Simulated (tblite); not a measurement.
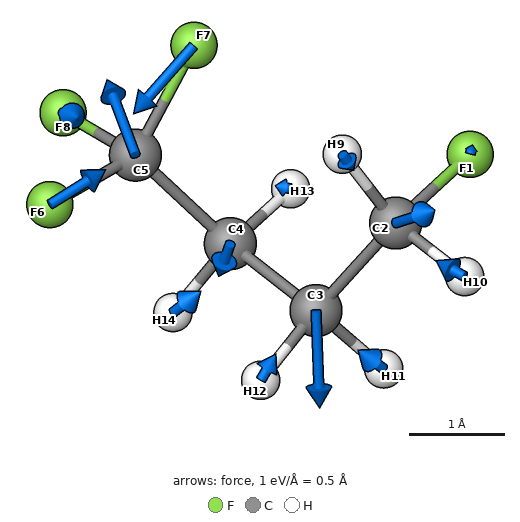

Starting geometry of C$_{4}$H$_{6}$F$_{4}$ with the computed forces as blue arrows. Style: ball-and-stick. Shown at a tilt.

Theory: GFN2-xTB geometry optimisation, gas phase (tblite 0.8.0). 

Is this structure relaxed? If not, where do the atoms go?

It isn't relaxed: the largest force vector, on C3, is 2.19 eV/Å. The final displacements have little in common with the starting forces (cosine between the two patterns 0.20). The largest move after the best rigid fit is that of F7, 0.49 Å. By element the largest moves are F 0.49 Å, H 0.42 Å, C 0.16 Å. Near-neighbour distances that change, for instance: C5–F8 1.402 → 1.342 Å, C5–F7 1.392 → 1.341 Å, C3–H11 1.129 → 1.091 Å, C2–C3 1.490 → 1.524 Å. Bond angles that change, for instance: F6–C5–F7 113.7° → 106.1°, C4–C5–F8 104.3° → 111.5°, C2–C3–H12 114.6° → 108.9°. Among other motions, groups turn about C3–C4 by about 25°. Over 90 geometry steps the energy falls by 0.411 eV. The run took 0.72 s on 1 thread of Arm Neoverse N1, with other jobs on the host.
